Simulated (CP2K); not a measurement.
Consider formic acid monohydrate at its PBE geometry (Å).

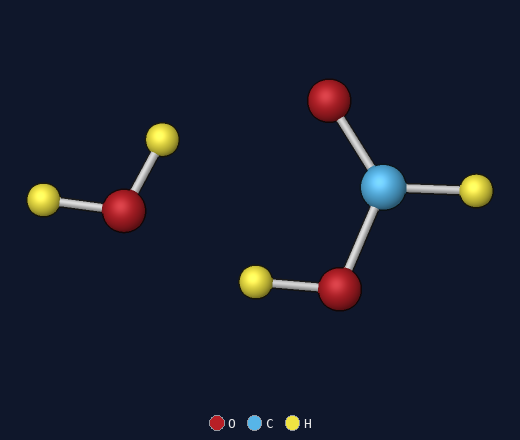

The molecule (oxygen red, carbon blue, hydrogen yellow).

```xyz
8

O     0.1360   -0.6430    1.2321
C     0.1536   -1.4064    0.1335
O     0.0463   -1.0042   -1.0167
O    -0.1288    1.6565   -0.2011
H     0.0189    0.3079    0.9458
H     0.2797   -2.4712    0.3985
H    -0.1375    1.0264   -0.9536
H    -0.3683    2.5340   -0.5385
```

Method: CP2K XAS_TDP, all-electron GAPW, PBEh(45%), aug-cc-pVDZ, TDA, no relativity.

Q: Predict the bright core excitations at the C K edge.

Leading lines: C2 283.26 eV. The leading line of an atom is its first one with 35 % of the strongest within 2.5 eV of its lowest line over the strength cut. 

The first six lines of each atom with a strength over 0.0015:

```csv
atom,energy (eV),states,"strength, one atom"
C2 (bonded to 2 O and H),283.26,1,0.0768
,288.00,1,0.0179
,289.34,1,0.0046
,289.59,1,0.0045
,290.76,1,0.0053
,290.93,1,0.0131
```

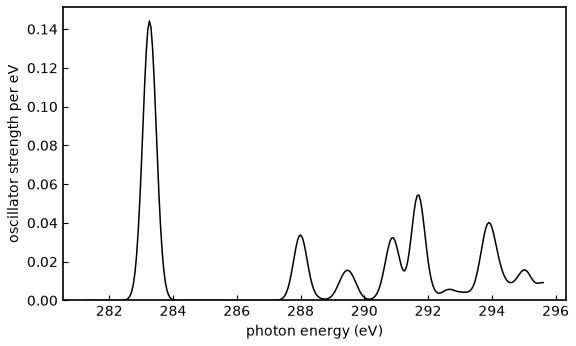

All atoms added, broadened by 0.5 eV.

Lines are vertical, at one geometry, with no vibrational structure. Without a correction of the core level, line positions, and the gaps between valence and Rydberg lines, follow the share of exact exchange. At this level such K lines come out 3 to 6 eV under measured ones. These values hold no scalar relativity, about 0.1 eV for C 1s. Rydberg lines, and the discretised continuum above threshold, depend on the basis and the box. This is one low-energy arrangement of the cluster, relaxed without a dispersion correction; others exist.

Measured cost: 14 s on 2 threads of Arm Neoverse V1, shared host (CP2K, core-level spectrum, PBEh(45%), all-electron, CH4O3, 8 atoms, basis aug-cc-pVDZ).

[Banner, clock and machine lines of the logs are left out without a mark of their own.]

[Logs are printed without paths, hosts, clocks, repeated set-up lines and the standing remarks that a program may print on its own settings, such as how far it seeks lower states.]

[Hosts, paths, dates, database ids (printed as entryN), source tags and the programs' standing remarks are cut or masked in the printed files.]
